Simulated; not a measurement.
# Run report: WS, single-point calculation

WS (2 atoms in the cell), computed with DFT r2SCAN+U, scalar-relativistic, plane waves, PAW, Ueff = 6.2 eV on W d, no spin polarisation.

The structure was built on a prototype by a generator; it need not be a known phase. It belongs to a series of runs on one base structure; here: volume nm: 0.92 V/V0. Figures and captions count atoms from 1; the log counts them from 0 in places.

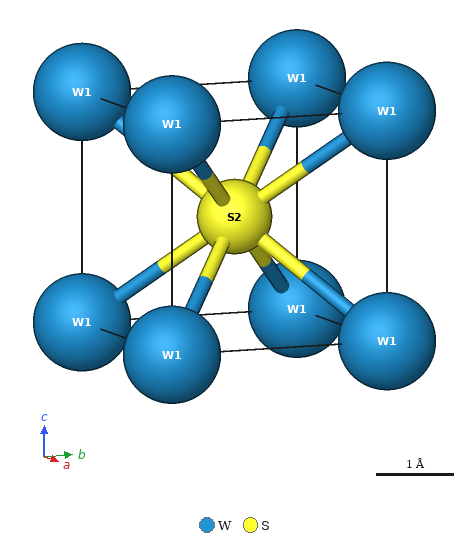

The input geometry (ball-and-stick view of the cell of the calculation, seen slightly off an axis; atoms are numbered from 1 in the order of the input). An atom can appear more than once, as a periodic image. Near neighbours in the periodic cell (some may lie outside the picture): W has 8 S at 2.63 Å; S has 8 W at 2.63 Å.

## Key numbers

- outcome: converged
- space group (tolerance 0.01 Å): Pm-3m (221)
- electrons treated: 20
- free energy: −11295.4242 eV
- Fermi energy: 19.972 eV
- gap on the k-point mesh: none (metallic)
- pressure: 24.07 GPa
- largest force (length of the vector): under 0.001 eV/Å
- hardware: 1 thread of Intel Xeon @ 2.50GHz (Skylake/Cascade Lake), 32 GiB of memory available, shared host
- wall time: 15 s
- peak memory: 0.46 GiB

Spin–orbit coupling is left out, which matters for W. The cell is under a pressure of 24 GPa at this level, so it is not at its equilibrium volume.

## Input file
```yaml
crystal:
  lattice:
    - [3.0379981325, 0.0, 0.0]
    - [0.0, 3.0379981325, 0.0]
    - [0.0, 0.0, 3.0379981325]
  atoms:
    - { symbol: W, position: [0.0, 0.0, 0.0] }
    - { symbol: S, position: [0.5, 0.5, 0.5] }
basis:
  ecutwfc: 500
kpoints:
  mp_grid: { grid: [14, 14, 14] }
hamiltonian:
  xc: r2scan
  hubbard: { sites: [{ species: W, l: d, u_eff: 6.2 }] }
scf:
  occupations: { method: gaussian, width: 0.1 }
output:
  forces: true
  stress: true
  eigenvalues: true
  write_density: true
  write_potential: true
  elf: true
  volumetric_format: npy
```

Launch command:
```bash
dft run input.yaml --threads 1 --pin off --max-ram 2560MiB --backend cpu --events-out ev --progress --plain --runs-dir out
```

## Output
```
W: projections on atomic orbitals take those of the free atom [Kr 4d10 4f14] 5s2 5p6 5d4 6s2, of charge +0.00 (hamiltonian.pseudopotentials.projection_atoms); the dataset's partial waves leave at most 6.5e-5 of an orbital's norm unspanned inside its sphere
S: projections on atomic orbitals take those of the free atom [Ne] 3s2 3p4, of charge +0.00 (hamiltonian.pseudopotentials.projection_atoms); the dataset's partial waves leave at most 1.6e-7 of an orbital's norm unspanned inside its sphere
Engine: dft, x86_64-unknown-linux-gnu
Pseudopotentials: kind: paw
Pseudopotential: W, paw, valence charge 14, recommended cutoff 500 eV (meta_gga), W.paw
Pseudopotential: S, paw, valence charge 6, recommended cutoff 500 eV (meta_gga), S.paw
Functional definition: r2SCAN
  parameter k0 = 0.174
  parameter k1 = 0.065
  parameter a1 = 4.9479
  exchange = r2scan_x(k0 = k0, k1 = k1, a1 = a1)
  correlation = r2scan_c
Crystal: 2 atoms, lattice volume = 28.039 Å³
Basis set: ecut = 500 eV, 739 PW (Γ), exchange–correlation on 96×96×96 points (64 copies of the dense FFT grid, shifted against one another)
Bands: 14, of which v1, the nominal top of the filled ones, is band 10 counted from 1 (9 counted from 0)
Symmetry: 48 space group operations
Space group: Pm-3m (ITA 221), of the structure as read, at distance tolerance 3.0e-5 Å
k-points: 120 of 2744
Non-local potential: W, projectors of the file, l = 0: 3, l = 1: 2, l = 2: 2, l = 3: 1
Non-local potential: S, projectors of the file, l = 0: 2, l = 1: 2, l = 2: 2
PAW form: soft (Blöchl's): semilocal exchange-correlation on the pseudo side does not see the compensation charge
PAW frozen core: W, regenerated for the run's functional (the file was generated under x = pbe(κ = 0.804, μ = 0.2195149727645171), c = pbe(β = 0.06672455060314922))
PAW frozen core: S, regenerated for the run's functional (the file was generated under x = pbe(κ = 0.804, μ = 0.2195149727645171), c = pbe(β = 0.06672455060314922))
PAW one-centre angular grid: W, 590 points (default); XC on 160 Gauss nodes
PAW one-centre angular grid: S, 302 points (default); XC on 160 Gauss nodes
Initial density: superposition of atomic densities (chi_scale 0.1, normalization cell, long waves kept (reshape's long-wave potential 0.00 eV rms))
Initial wavefunctions: pseudopotential atomic-orbital guess
Functional: x = r2scan, c = r2scan; τ floored in thin density (d = 2e-4 eV/Å³)
iter 1 solved again at ethr=1.04e-3 eV; its pass at ethr=3.10e-3 eV (dr2=2.07e-1 eV) is discarded
SCF iter   1: F=—  HF=-11294.310255 eV  |F-HF|=—  |Δ(HF+E_count)|=         —  Δρ=3.45e-2  dr2=2.08e-1  dr2_τ=2.75e-2  ethr=1.04e-3  ⟨swp⟩=1.0  Hψ=12438  notcnv=0
preconditioner: auto → none  [metal: Δε(μ)=0.007 eV  Ē_g=9.723 eV  σ=0.100 eV  W_gap=0.04  n_scr=6 (ndim 8)  ℏωp=24.3 eV  f_vac=0.000  D(μ)=1.46/eV (n_scr^D=18)  sad-step TF]
SCF iter   2: F=—  HF=-11294.854546 eV  |F-HF|=—  |Δ(HF+E_count)|=   5.44e-1  Δρ=2.36e-2  dr2=7.04e-2  dr2_τ=9.41e-3  ethr=1.04e-3  ⟨swp⟩=2.1  Hψ=2776  notcnv=0
SCF iter   3: F=—  HF=-11295.269205 eV  |F-HF|=—  |Δ(HF+E_count)|=   4.15e-1  Δρ=2.02e-2  dr2=1.58e-1  dr2_τ=2.00e-2  ethr=3.52e-4  ⟨swp⟩=2.2  Hψ=3736  notcnv=0  defer=17
SCF iter   4: F=—  HF=-11295.263987 eV  |F-HF|=—  |Δ(HF+E_count)|=   5.22e-3  Δρ=1.03e-2  dr2=8.74e-3  dr2_τ=7.36e-4  ethr=3.52e-4  ⟨swp⟩=2.8  Hψ=3319  notcnv=0  defer=20
SCF iter   5: F=—  HF=-11295.370403 eV  |F-HF|=—  |Δ(HF+E_count)|=   1.06e-1  Δρ=5.74e-3  dr2=9.03e-3  dr2_τ=6.71e-4  ethr=4.37e-5  ⟨swp⟩=2.0  Hψ=3958  notcnv=0  defer=15
SCF iter   6: F=—  HF=-11295.403599 eV  |F-HF|=—  |Δ(HF+E_count)|=   3.32e-2  Δρ=3.85e-3  dr2=2.23e-3  dr2_τ=2.17e-4  ethr=4.37e-5  ⟨swp⟩=2.3  Hψ=3251  notcnv=0  defer=12
SCF iter   7: F=—  HF=-11295.417641 eV  |F-HF|=—  |Δ(HF+E_count)|=   1.40e-2  Δρ=3.46e-3  dr2=2.54e-3  dr2_τ=1.25e-4  ethr=1.11e-5  ⟨swp⟩=2.6  Hψ=3521  notcnv=0  defer=8
SCF iter   8: F=—  HF=-11295.369153 eV  |F-HF|=—  |Δ(HF+E_count)|=   4.85e-2  Δρ=9.66e-3  dr2=1.10e-2  dr2_τ=1.12e-3  ethr=1.11e-5  ⟨swp⟩=2.9  Hψ=3758  notcnv=0  defer=4  recentre
SCF iter   9: F=—  HF=-11295.398087 eV  |F-HF|=—  |Δ(HF+E_count)|=   2.89e-2  Δρ=3.45e-3  dr2=2.60e-3  dr2_τ=2.38e-4  ethr=1.11e-5  ⟨swp⟩=2.1  Hψ=4294  notcnv=0
SCF iter  10: F=—  HF=-11295.414325 eV  |F-HF|=—  |Δ(HF+E_count)|=   1.62e-2  Δρ=2.42e-3  dr2=5.34e-4  dr2_τ=5.78e-5  ethr=1.11e-5  ⟨swp⟩=2.4  Hψ=3246  notcnv=0
SCF iter  11: F=—  HF=-11295.423713 eV  |F-HF|=—  |Δ(HF+E_count)|=   9.39e-3  Δρ=7.17e-4  dr2=5.39e-5  dr2_τ=7.11e-6  ethr=2.67e-6  ⟨swp⟩=2.3  Hψ=3032  notcnv=0  defer=1
SCF iter  12: F=—  HF=-11295.424197 eV  |F-HF|=—  |Δ(HF+E_count)|=   4.84e-4  Δρ=1.63e-4  dr2=3.38e-6  dr2_τ=3.65e-7  ethr=2.70e-7  ⟨swp⟩=2.0  Hψ=3462  notcnv=0
SCF iter  13: F=—  HF=-11295.424215 eV  |F-HF|=—  |Δ(HF+E_count)|=   1.90e-5  Δρ=3.42e-5  dr2=9.65e-8  dr2_τ=1.25e-8  ethr=5.00e-10  ⟨swp⟩=8.8  Hψ=13207  notcnv=0
SCF iter  14: F=-11295.424217 eV  HF=-11295.424217 eV  |F-HF|=6.05e-9  |Δ(HF+E_count)|=   1.22e-6  Δρ=4.32e-6  dr2=1.65e-9  dr2_τ=2.37e-10  ethr=4.83e-10  ⟨swp⟩=10.1  Hψ=12184  notcnv=0
SCF 1 converged in 14 iterations: F = -11295.424217 eV  dr2 = 1.65e-9
  greatest PAW one-centre occupation: 0.999 electrons in one spin orbital (limit 2), on the W atom at site 0 (counted from 0), in its partial waves of l = 0
```

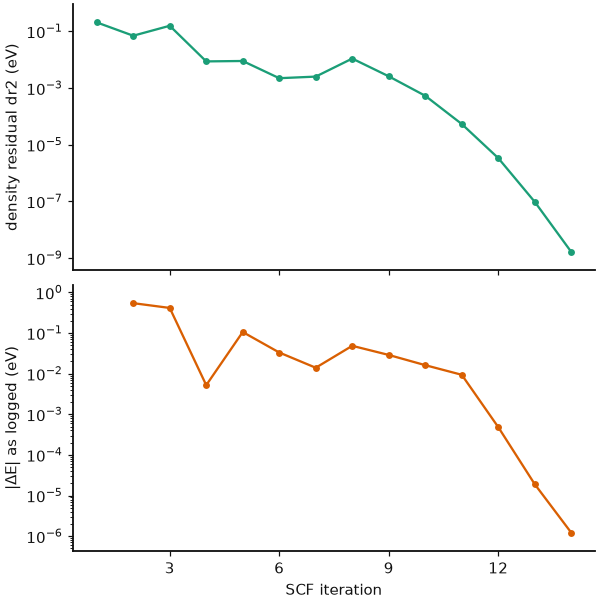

Convergence of the self-consistent field: density residual dr2 and size of the energy change against the SCF iteration. The residual falls unevenly and jumps up by a factor of two or more 2 times on the way down.

```
SCF converged after 14 iterations
Free energy (F): -11295.424217 eV
Harris-Foulkes:  -11295.424217 eV  (|F-HF|=6.05e-9)
Internal energy: -11295.420249 eV  (E = F + TS)
E sigma→0 (E₀):  -11295.422233 eV
Entropy (-TS):   -0.003967 eV (-1.984 meV/atom)
Fermi energy:    19.971937 eV
--- Per-component energies (eV) ---
  E_band       = -84.075819
  E_kinetic    = 568.959640
  E_local      = -748.343071  (includes V_loc(G=0)·N_el)
  E_nonlocal   = 32.360084
  E_hartree    = 274.329820
  E_xc         = -343.309998
  E_vxc        = -357.145821  (∫ρ·V_xc dr)
  E_hubbard    = 4.846905  (on-site DFT+U / exact-exchange correction)
  E_vhub       = -5.737384  (the Hubbard potential's part of the band-sum identity)
  E_paw        = -9204.268163  (= ΣΔE_a)
  E_vpaw       = -140.272233  (= ΣTr[D̂ρ^β])
  E_aug_tail   = -0.000054  (compensation charges beyond the density's cutoff)
  E_vtau       = 17.443450  (kinetic-family band-sum trace: ∫τ·v_τ [+ j·A + Jᵃ·Aᵃ] dr)
  E_ewald      = -1879.297697
  E_core_change = -0.697716  (= ΣΔE_core)
  E_smearing   = -0.003967  (= −TS)
  E_closure    = 0.000000  (closes the sum)
  Σ components = -11295.424217   (vs F -11295.424217, Δ=0.00e0)
--- Forces (eV/Å), atoms counted from 1 ---
  atom   1  W     -0.00000000    -0.00000000    -0.00000000
  atom   2  S      0.00000000    -0.00000000    -0.00000000
  max |Σ_I F_I| component: 1.08e-29 eV/Å
--- Stress (GPa, compression-positive) ---
       24.071506       0.000000       0.000000
       -0.000000      24.071506      -0.000000
        0.000000       0.000000      24.071506
  P = ⅓ Tr σ = 24.0715 GPa (240.715 kbar)
--- Band table (eV; the first three rows and the last of 120) ---
  k-point 0: bands = ["-56.8874", "-20.3885", "-20.3885", "-20.3885", "1.3796", "12.4203", "12.4203", "16.5032", "16.5032", "16.5032", "22.0124", "22.3112", "22.3112", "22.3112"]
  k-point 1: bands = ["-56.8866", "-20.4103", "-20.3867", "-20.3867", "1.4617", "12.3621", "12.4684", "16.3169", "16.4442", "16.4442", "22.3416", "22.3941", "22.3968", "22.3968"]
  k-point 2: bands = ["-56.8848", "-20.4705", "-20.3817", "-20.3817", "1.7010", "12.0507", "12.6077", "16.1468", "16.2830", "16.2830", "22.4285", "22.6472", "22.6472", "23.2457"]
  k-point 119: bands = ["-56.8342", "-20.6788", "-20.6788", "-20.6788", "6.0502", "11.2647", "11.2647", "11.2647", "20.5686", "20.5686", "21.9503", "21.9503", "21.9503", "26.0820"]
Occupation matrices written to [file]
```

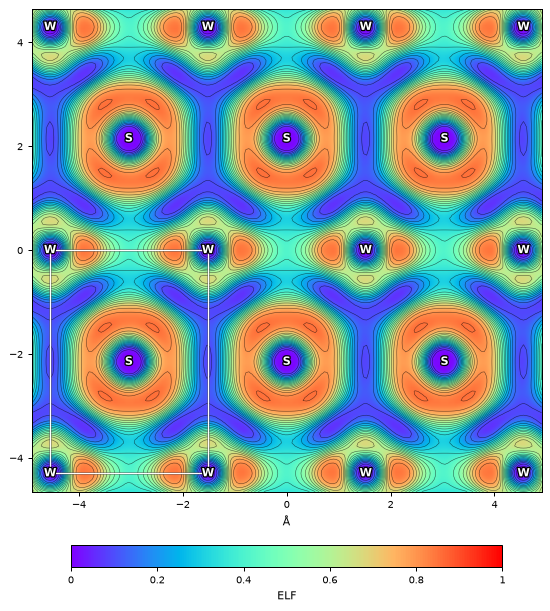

Electron localisation function on the (011) plane of the conventional cell. Atoms in the plane: W and S. W–S (2.63 Å): the ELF is about 0.25 at the midpoint. The strong features right at W lie inside the PAW spheres (semicore, d or f shells) and say nothing about bonding. The fields are those of the smooth PAW valence density.

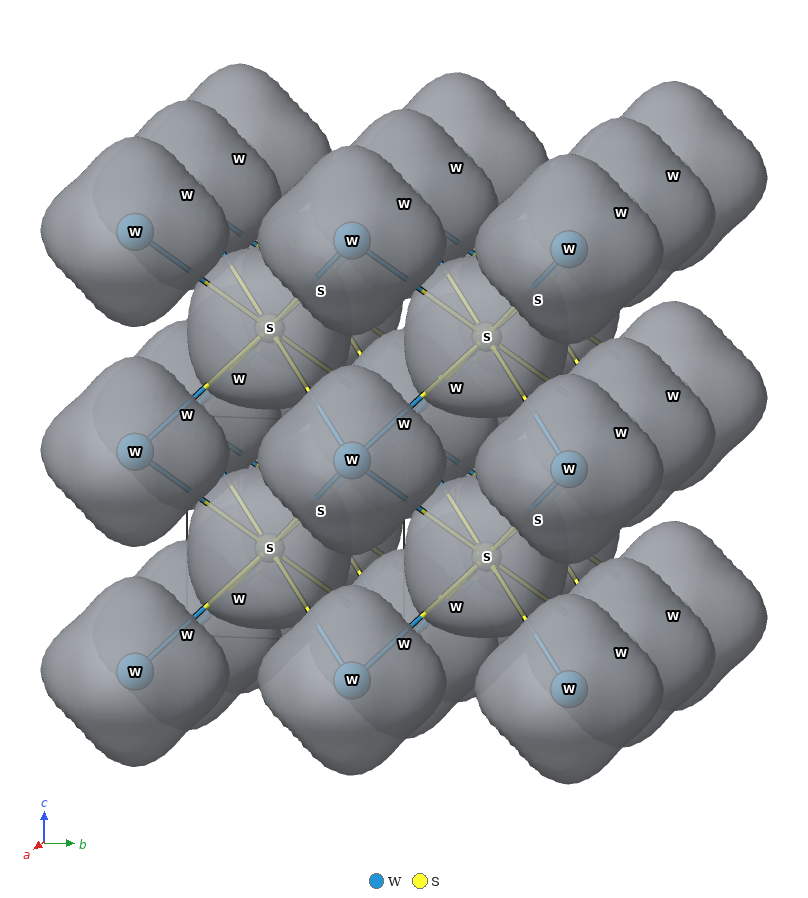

Isosurface of the valence electron density at 0.4 e/Å³ (grey), seen slightly off an axis. Sticks mark near contacts. The outline is the cell set on symmetry axes. At this value the density breaks into separate islands; it holds about 80 % of the electrons treated as valence (semicore included). It is pinched off along the W–S (2.63 Å) contacts. On the grid the lowest density along these lines, outside the cores, is 0.32 e/Å³ (W–S, 2.63 Å).
